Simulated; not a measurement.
**Collinear magnetic orders of 1 ML Cr on Re(0001), fcc site, 3 substrate layers**

Wanted: the moments of 1 ML Cr on Re(0001), fcc site, 3 substrate layers and the energy of each order that was tried.

Calculated with an electronic-structure code; PBE; plane-wave spin-polarised DFT, collinear, PAW, self-consistent single point; PAW set soft_1.

### 1. The structure

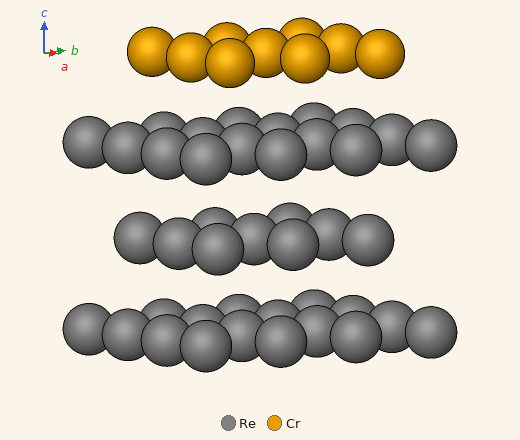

The starting structure, seen from the side, with the c axis up (rhenium grey, chromium orange). 3×3×1 cells are drawn. Some periodic images of atoms are drawn too.

The cell holds 4 atoms: 3 Re and 1 Cr. Its edges and angles: a = 2.761 Å, b = 2.761 Å, c = 20.588 Å, α = 90.0°, β = 90.0°, γ = 120.0°. pseudomorphic film on a typed substrate lattice, hard-sphere layer spacings, unrelaxed, 14 A of vacuum. Vacuum lies along c.

### 2. Start 1: ferro +

The density is converged from the given moments; the state reached depends on that start.

All moments start parallel, the simplest order.

The input, input.yaml:

```yaml
crystal:
  lattice:
    - [2.7608, 0.0, 0.0]
    - [-1.3804, 2.390923, 0.0]
    - [0.0, 0.0, 20.588237]
  atoms:
    - { symbol: Re, position: [0.0, 0.0, 0.34] }
    - { symbol: Re, position: [0.666667, 0.333333, 0.448271] }
    - { symbol: Re, position: [0.0, 0.0, 0.556541] }
    - { symbol: Cr, position: [0.333333, 0.666667, 0.66], spin: 2.5 }
magnetization:
  spin_polarized: true
kpoints:
  mp_grid: { grid: [18, 18, 1] }
hamiltonian:
  xc: pbe
  pseudopotentials: { kind: paw, paw: { folder: soft_1 } }
scf:
  occupations: { method: fermi_dirac, width: 0.05 }
  lower_state_search: "off"
checkpoint:
  write: ground.run
  compress: false
  write_wavefunctions: false
  write_every: 100000
```

The run is started by

```console
dft run input.yaml --threads 4 --pin off --max-ram 8192MiB --backend cpu --events-out ev --progress --plain --runs-dir out
```

Numbers of over 12 decimals in the logs are rounded to 6 here.

Output:

```text
Warning: the atoms were moved onto the symmetric positions of the space group found under crystal.symmetry.tolerance 1.0e-5 (fractional; no operation is sought that the atoms, as they stand in a round, miss by more than twice it, and no atom is moved by as much as it), and the run uses the moved positions. Before a round's move an operation carried an atom to 2.76e-6 Å from where it should land, the largest such dist [...]
Engine: dft, aarch64-unknown-linux-gnu
Pseudopotentials: kind: paw
Pseudopotential: Re, paw, valence charge 15, recommended cutoff 420 eV (normal), soft_1/Re.paw
Pseudopotential: Cr, paw, valence charge 14, recommended cutoff 420 eV (normal), soft_1/Cr.paw
Functional definition: PBE
  parameter kappa = 0.804
  parameter beta = 0.066725
  exchange = pbe_x(kappa = kappa, mu = beta*pi^2/3)
  correlation = pbe_c(beta = beta)
Crystal: 4 atoms, lattice volume = 135.900 Å³
Basis set: ecut = 420 eV, 2643 PW (Γ)
Bands: 37, of which v1, the nominal top of the filled ones, is band 30 counted from 1 (29 counted from 0)
Symmetry: 6 space group operations
Space group: P3m1 (ITA 156), of the structure as read, at distance tolerance 5.1e-5 Å
Magnetic group: BNS 156.49 (UNI 1279), of the structure as read, at distance tolerance 5.1e-5 Å
k-points: 37 of 324 (time reversal used)
Non-local potential: Re, projectors of the file, l = 0: 3, l = 1: 2, l = 2: 2, l = 3: 1
Non-local potential: Cr, projectors of the file, l = 0: 3, l = 1: 2, l = 2: 3, l = 3: 1
PAW form: soft (Blöchl's): semilocal exchange-correlation on the pseudo side does not see the compensation charge
PAW one-centre angular grid: Re, 590 points (default); XC on 64 Gauss nodes
PAW one-centre angular grid: Cr, 590 points (default); XC on 64 Gauss nodes
Initial density: superposition of atomic densities (neutral atoms: chi_scale 0, normalization atom)
Starting moments: Σ|m| = 2.5 μB on 1 of 4 sites
Initial wavefunctions: pseudopotential atomic-orbital guess
Functional: x = pbe(κ = 0.804, μ = 0.219515), c = pbe(β = 0.066725)
SCF iter   1: F=—  HF=-35988.530005 eV  |F-HF|=—  |Δ(HF+E_count)|=         —  Δρ=1.26e-1 (↑1.26e-1 ↓4.10e-2)  dr2=2.10e2  dr2_m=2.71e0  M=1.375 μB ∫|m|=1.473 μB  β_m=0.30  ethr=3.10e-3  ⟨swp⟩=8.5  Hψ=13293  notcnv=0
preconditioner: auto → LDOS  [metal: Δε(μ)=0.007 eV  Ē_g=5.675 eV  σ=0.050 eV  W_gap=0.03  n_scr=14 (ndim 8)  ℏωp=16.6 eV  f_vac=0.495  D(μ)=3.71/eV (n_scr^D=14)]
spin=Collinear: LDOS preconditioning applied to the charge; magnetization (m = ρ↑ − ρ↓) channel mixes plain (no charge-response kernel on spin).
SCF iter   2: F=—  HF=-35984.317410 eV  |F-HF|=—  |Δ(HF+E_count)|=    4.21e0  Δρ=6.41e-2 (↑6.41e-2 ↓3.35e-2)  dr2=9.30e1  dr2_m=4.38e-1  M=1.795 μB ∫|m|=2.057 μB  β_m=0.30  ethr=3.10e-3  ⟨swp⟩=2.9  Hψ=6061  notcnv=0  defer=47
SCF iter   3: F=—  HF=-35982.901045 eV  |F-HF|=—  |Δ(HF+E_count)|=    1.42e0  Δρ=3.41e-2 (↑3.41e-2 ↓2.82e-2)  dr2=9.54e0  dr2_m=3.23e-2  M=2.087 μB ∫|m|=2.365 μB  β_m=1.00  ethr=3.10e-3  ⟨swp⟩=3.6  Hψ=7690  notcnv=0  defer=51
SCF iter   4: F=—  HF=-35983.045351 eV  |F-HF|=—  |Δ(HF+E_count)|=   1.44e-1  Δρ=3.58e-2 (↑3.58e-2 ↓1.81e-2)  dr2=1.79e1  dr2_m=1.14e-1  M=1.811 μB ∫|m|=2.168 μB  β_m=0.30  ethr=3.10e-3  ⟨swp⟩=2.9  Hψ=6336  notcnv=0  defer=44
SCF iter   5: F=—  HF=-35982.684760 eV  |F-HF|=—  |Δ(HF+E_count)|=   3.61e-1  Δρ=3.53e-3 (↑3.53e-3 ↓3.39e-3)  dr2=1.08e-1  dr2_m=2.02e-3  M=1.943 μB ∫|m|=2.282 μB  β_m=1.00  ethr=3.10e-3  ⟨swp⟩=3.1  Hψ=4404  notcnv=0  defer=44
SCF iter   6: F=—  HF=-35982.701542 eV  |F-HF|=—  |Δ(HF+E_count)|=   1.68e-2  Δρ=2.92e-3 (↑2.92e-3 ↓2.32e-3)  dr2=7.13e-2  dr2_m=4.79e-4  M=1.935 μB ∫|m|=2.304 μB  β_m=0.30  ethr=1.82e-4  ⟨swp⟩=2.9  Hψ=4888  notcnv=0  defer=50
SCF iter   7: F=—  HF=-35982.706305 eV  |F-HF|=—  |Δ(HF+E_count)|=   4.76e-3  Δρ=5.29e-3 (↑5.29e-3 ↓3.18e-3)  dr2=4.08e-1  dr2_m=1.76e-3  M=1.948 μB ∫|m|=2.337 μB  β_m=1.00  ethr=1.21e-4  ⟨swp⟩=2.4  Hψ=4144  notcnv=0  defer=50
SCF iter   8: F=—  HF=-35982.701034 eV  |F-HF|=—  |Δ(HF+E_count)|=   5.27e-3  Δρ=1.63e-3 (↑1.63e-3 ↓8.95e-4)  dr2=2.30e-2  dr2_m=3.17e-4  M=1.945 μB ∫|m|=2.356 μB  β_m=1.00  ethr=1.21e-4  ⟨swp⟩=2.1  Hψ=3197  notcnv=0  defer=50
SCF iter   9: F=—  HF=-35982.701318 eV  |F-HF|=—  |Δ(HF+E_count)|=   2.84e-4  Δρ=7.76e-4 (↑7.57e-4 ↓7.76e-4)  dr2=1.16e-2  dr2_m=6.53e-5  M=1.948 μB ∫|m|=2.371 μB  β_m=1.00  ethr=3.90e-5  ⟨swp⟩=2.1  Hψ=3698  notcnv=0  defer=50
SCF iter  10: F=—  HF=-35982.701705 eV  |F-HF|=—  |Δ(HF+E_count)|=   3.87e-4  Δρ=3.26e-4 (↑3.26e-4 ↓2.92e-4)  dr2=1.73e-4  dr2_m=1.01e-4  M=1.956 μB ∫|m|=2.387 μB  β_m=1.00  ethr=1.97e-5  ⟨swp⟩=1.6  Hψ=2858  notcnv=0  defer=50
[...]
SCF iter  12: F=—  HF=-35982.701970 eV  |F-HF|=—  |Δ(HF+E_count)|=   1.45e-4  Δρ=1.45e-4 (↑9.15e-5 ↓1.45e-4)  dr2=9.82e-5  dr2_m=1.62e-5  M=1.962 μB ∫|m|=2.404 μB  β_m=0.30  ethr=1.27e-7  ⟨swp⟩=2.0  Hψ=3501  notcnv=0  defer=50
Mixer restart at iter 12: flushing history
spin-set hold released at iteration 12 (site moments contracting): the magnetisation degrees of freedom join the quasi-Newton model from the next iteration; the mixer history was flushed
SCF iter  13: F=—  HF=-35982.702091 eV  |F-HF|=—  |Δ(HF+E_count)|=   1.21e-4  Δρ=1.51e-4 (↑1.43e-4 ↓1.51e-4)  dr2=4.19e-5  dr2_m=2.60e-5  M=1.964 μB ∫|m|=2.407 μB  β_m=0.56  ethr=1.27e-7  ⟨swp⟩=1.3  Hψ=2775  notcnv=0  defer=50
SCF iter  14: F=—  HF=-35982.702264 eV  |F-HF|=—  |Δ(HF+E_count)|=   1.73e-4  Δρ=1.81e-4 (↑1.43e-4 ↓1.81e-4)  dr2=1.54e-5  dr2_m=3.23e-5  M=1.969 μB ∫|m|=2.420 μB  β_m=0.82  ethr=7.10e-8  ⟨swp⟩=2.7  Hψ=4985  notcnv=0  defer=50
SCF iter  15: F=—  HF=-35982.702301 eV  |F-HF|=—  |Δ(HF+E_count)|=   3.67e-5  Δρ=1.96e-4 (↑1.96e-4 ↓9.08e-5)  dr2=1.97e-5  dr2_m=2.49e-5  M=1.975 μB ∫|m|=2.432 μB  β_m=0.38  ethr=2.61e-8  ⟨swp⟩=2.8  Hψ=5190  notcnv=0  defer=50
SCF iter  16: F=—  HF=-35982.702314 eV  |F-HF|=—  |Δ(HF+E_count)|=   1.30e-5  Δρ=9.47e-5 (↑4.45e-5 ↓9.47e-5)  dr2=1.87e-5  dr2_m=5.87e-6  M=1.979 μB ∫|m|=2.440 μB  β_m=0.74  ethr=2.61e-8  ⟨swp⟩=2.6  Hψ=4937  notcnv=0  defer=50
SCF iter  17: F=—  HF=-35982.702322 eV  |F-HF|=—  |Δ(HF+E_count)|=   8.15e-6  Δρ=5.89e-5 (↑3.31e-5 ↓5.89e-5)  dr2=2.24e-5  dr2_m=9.09e-7  M=1.985 μB ∫|m|=2.452 μB  β_m=0.86  ethr=2.61e-8  ⟨swp⟩=2.6  Hψ=4322  notcnv=0  defer=50
SCF iter  18: F=—  HF=-35982.702325 eV  |F-HF|=—  |Δ(HF+E_count)|=   2.90e-6  Δρ=2.75e-5 (↑2.53e-5 ↓2.75e-5)  dr2=9.30e-6  dr2_m=1.97e-7  M=1.988 μB ∫|m|=2.457 μB  β_m=0.68  ethr=2.61e-8  ⟨swp⟩=2.0  Hψ=3762  notcnv=0  defer=50
SCF iter  19: F=—  HF=-35982.702325 eV  |F-HF|=—  |Δ(HF+E_count)|=   5.85e-7  Δρ=1.05e-5 (↑5.00e-6 ↓1.05e-5)  dr2=1.41e-7  dr2_m=4.97e-8  M=1.989 μB ∫|m|=2.458 μB  β_m=0.84  ethr=1.58e-8  ⟨swp⟩=2.6  Hψ=4419  notcnv=0  defer=50
SCF iter  20: F=-35982.702325 eV  HF=-35982.702325 eV  |F-HF|=4.73e-10  |Δ(HF+E_count)|=   4.20e-7  Δρ=4.14e-6 (↑3.22e-6 ↓4.14e-6)  dr2=5.25e-8  dr2_m=6.28e-9  M=1.989 μB ∫|m|=2.458 μB  ethr=1.69e-10  ⟨swp⟩=9.1  Hψ=9665  notcnv=0
SCF 1 converged in 20 iterations: F = -35982.702325 eV  dr2 = 5.25e-8
  greatest PAW one-centre occupation: 1.000 electrons in one spin orbital (limit 2), on the Cr atom at site 3 (counted from 0), in its partial waves of l = 0
SCF converged after 20 iterations
Magnetization: 1.9890 μB (30.4945 up, 28.5055 down)
Absolute magnetization: 2.4592 μB (∫|ρ↑−ρ↓|, with the PAW one-centre terms)
Spin contamination: 0.2461 ħ² per cell (⟨S²⟩ above its minimum at these occupations)
Per-site moments (μB) at R_I (Å): [(-0.017068, 1.130400), (0.029093, 1.130394), (-0.165159, 1.097416), (1.892793, 1.097416)]
Free energy (F): -35982.702325 eV
Harris-Foulkes:  -35982.702325 eV  (|F-HF|=4.73e-10)
Internal energy: -35982.664449 eV  (E = F + TS)
E sigma→0 (E₀):  -35982.683387 eV
Entropy (-TS):   -0.037876 eV (-9.469 meV/atom)
Fermi energy:    6.960013 eV
--- Per-component energies (eV) ---
  E_band       = -1296.559674
  E_kinetic    = 1862.736410
  E_local      = -59413.078132  (includes V_loc(G=0)·N_el)
  E_nonlocal   = 287.141753
  E_hartree    = 28852.790484
  E_xc         = -1180.558237
  E_vxc        = -1011.024435  (∫ρ·V_xc dr)
  E_paw        = -27334.636659  (= ΣΔE_a)
  E_vpaw       = -727.906221  (= ΣTr[D̂ρ^β])
  E_aug_tail   = 0.001012  (compensation charges beyond the density's cutoff)
  E_ewald      = 20942.938921
  E_smearing   = -0.037876  (= −TS)
  E_closure    = 0.000000  (closes the sum)
  Σ components = -35982.702325   (vs F -35982.702325, Δ=0.00e0)
```

Run time: 13 s. Hardware: 4 threads of Arm Neoverse V2, shared host; peak memory 0.55 GiB; 49 s of CPU time.

Site moment by atom:

```
atom  site moment (μB)
 Re1             -0.02
 Re2              0.03
 Re3             -0.17
 Cr4              1.89
```

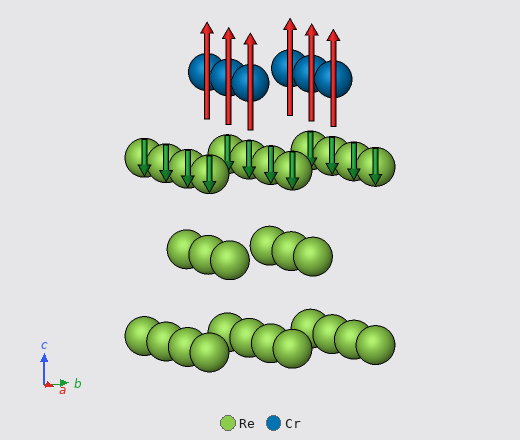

Site moment as arrows, the longest 1.89 μB. Up and down stand for the sign. Arrows give size and sign along the axis of quantisation, drawn up and down the page. Each arrow also spans its atom, so small moments look longer than they are. The two directions have two colours. 3×2×1 cells are drawn. Some periodic images of atoms are drawn too.

The run ends ferromagnetic, with moments up to 1.89 μB.

### 3. Start 2: antiferro q=(0,1/2,0) +−

Wavevectors q are in fractions of the reciprocal vectors of the first cell as typed.

Now an order with opposed moments, at the same cutoff and smearing.

The cell is doubled to 8 atoms to hold this order.

input.yaml, the sections that differ from step 2:

```yaml
crystal:
  lattice:
    - [2.7608, 0.0, 0.0]
    - [-2.7608, 4.781846, 0.0]
    - [0.0, 0.0, 20.588237]
  atoms:
    - { symbol: Re, position: [0.0, 0.0, 0.34] }
    - { symbol: Re, position: [0.0, 0.5, 0.34] }
    - { symbol: Re, position: [0.666667, 0.1666665, 0.448271] }
    - { symbol: Re, position: [0.666667, 0.6666665, 0.448271] }
    - { symbol: Re, position: [0.0, 0.0, 0.556541] }
    - { symbol: Re, position: [0.0, 0.5, 0.556541] }
    - { symbol: Cr, position: [0.333333, 0.3333335, 0.66], spin: 2.5 }
    - { symbol: Cr, position: [0.333333, 0.8333335, 0.66], spin: -2.5 }
kpoints:
  mp_grid: { grid: [18, 9, 1] }
# magnetization, hamiltonian, scf, checkpoint: as in step 2
```

Output:

```text
[...]
Crystal: 8 atoms, lattice volume = 271.800 Å³
Basis set: ecut = 420 eV, 5295 PW (Γ)
Bands: 74, of which v1, the nominal top of the filled ones, is band 59 counted from 1 (58 counted from 0)
Symmetry: 2 space group operations
[...]
k-points: 50 of 162 (time reversal used)
[...]
Starting moments: Σ|m| = 5 μB on 2 of 8 sites
Starting magnetic order: antiferromagnet; a translation exchanges its spin sublattices: spin-degenerate at every k-point
[...]
SCF iter   1: F=—  HF=-71976.876473 eV  |F-HF|=—  |Δ(HF+E_count)|=         —  Δρ=9.67e-2 (↑9.67e-2 ↓9.67e-2)  dr2=4.14e2  dr2_m=6.70e0  M=0.000 μB ∫|m|=2.011 μB  β_m=0.30  ethr=3.10e-3  ⟨swp⟩=8.9  Hψ=17186  notcnv=0  defer=19
[...]
SCF iter  16: F=-71965.748702 eV  HF=-71965.748702 eV  |F-HF|=1.85e-8  |Δ(HF+E_count)|=   1.63e-7  Δρ=1.61e-6 (↑1.61e-6 ↓1.61e-6)  dr2=5.50e-8  dr2_m=4.50e-9  M=0.000 μB ∫|m|=6.148 μB  ethr=8.47e-11  ⟨swp⟩=12.8  Hψ=13263  notcnv=0
SCF 1 converged in 16 iterations: F = -71965.748702 eV  dr2 = 5.50e-8
[...]
SCF converged after 16 iterations
Magnetization: 0.0000 μB (59.0000 up, 59.0000 down)
Absolute magnetization: 6.1525 μB (∫|ρ↑−ρ↓|, with the PAW one-centre terms)
[...]
Per-site moments (μB) at R_I (Å): [(-0.00231142, 1.130400), (0.00231142, 1.130400), (-0.00334316, 1.130393), (0.00334316, 1.130393), (0.090194, 1.097416), (-0.090194, 1.097416), (2.593748, 1.097416), (-2.593748, 1.097416)]
Free energy (F): -71965.748702 eV
[...]
Internal energy: -71965.677769 eV  (E = F + TS)
E sigma→0 (E₀):  -71965.713236 eV
Entropy (-TS):   -0.070932 eV (-8.867 meV/atom)
Fermi energy:    6.843139 eV
[...]
```

It took 28 s on 4 threads; peak memory 1.4 GiB; 1.9 min of CPU time.

Site moment by atom:

```
atom  site moment (μB)
 Re1              0.00
 Re2              0.00
 Re3              0.00
 Re4              0.00
 Re5              0.09
 Re6             -0.09
 Cr7              2.59
 Cr8             -2.59
```

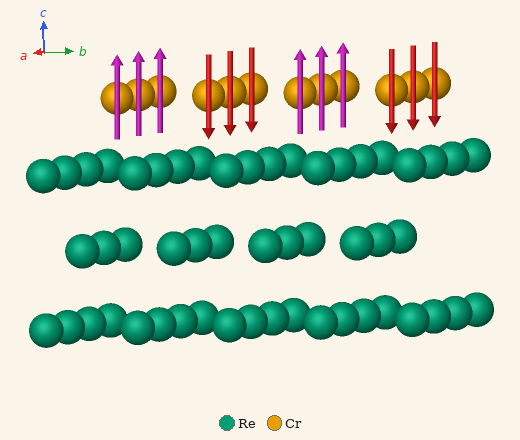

Site moment as arrows, the longest 2.59 μB. Up and down stand for the sign. Arrows give size and sign along the axis of quantisation, drawn up and down the page. The two directions have two colours. 3×2×1 cells are drawn. Some periodic images of atoms are drawn too.

The run ends antiferromagnetic, with moments up to 2.59 μB, 43.0 meV an atom below the first run in free energy.

### 4. Ranking

Lowest of the starts tried; no proof of the ground state. Ranking, by row:

```
             typed order        final state  order kept  energy over the lowest (meV an atom)  energy (meV a magnetic atom)  largest moment (μB)  net moment (μB a cell)  atoms
antiferro q=(0,1/2,0) +-  antiferromagnetic         yes                                     0                             0                2.594                       0      8
                 ferro +      ferromagnetic         yes                                 43.01                           172                1.893                   1.989      4
```

### 5. Results

```yaml
lowest_state_found: antiferromagnetic (typed antiferro q=(0,1/2,0) +−)
largest_site_moment_in_that_state: 2.59 μB
net_moment_a_cell_in_that_state: 0 μB
next_state: ferromagnetic, 172 meV a magnetic atom higher
```

In words: Of the runs that finished, the antiferromagnetic state from the start «antiferro q=(0,1/2,0) +−» lies lowest, with moments up to 2.59 μB, 172 meV a magnetic atom below the next, a ferromagnetic state. The moment on Cr4 and its copies runs from 1.89 to 2.59 μB over the orders, so it hangs on the order, and a model of rigid spins is rough.

**Limits.** Only free energies at a smearing of 0.05 eV are compared; with states at the Fermi level the differences shift at zero width. Only the starts of this study were tried, which is no proof of the ground state: further patterns and wavevectors are not in the ranking. The program's own search for lower states was off in the run that this rests on.

[Logs and program files are shortened in this print: banners, set-up blocks, solver, clock and traceback lines can be left out without a mark of their own.]

[Logs are printed without paths, hosts, clocks, repeated set-up lines and the standing remarks that a program may print on its own settings, such as how far it seeks lower states.]

[Hosts, paths, dates, database ids (printed as entryN), source tags and the programs' standing remarks are cut or masked in the printed files.]

[Where a cell is said to come from a database of computed structures, the database is the Materials Project.]
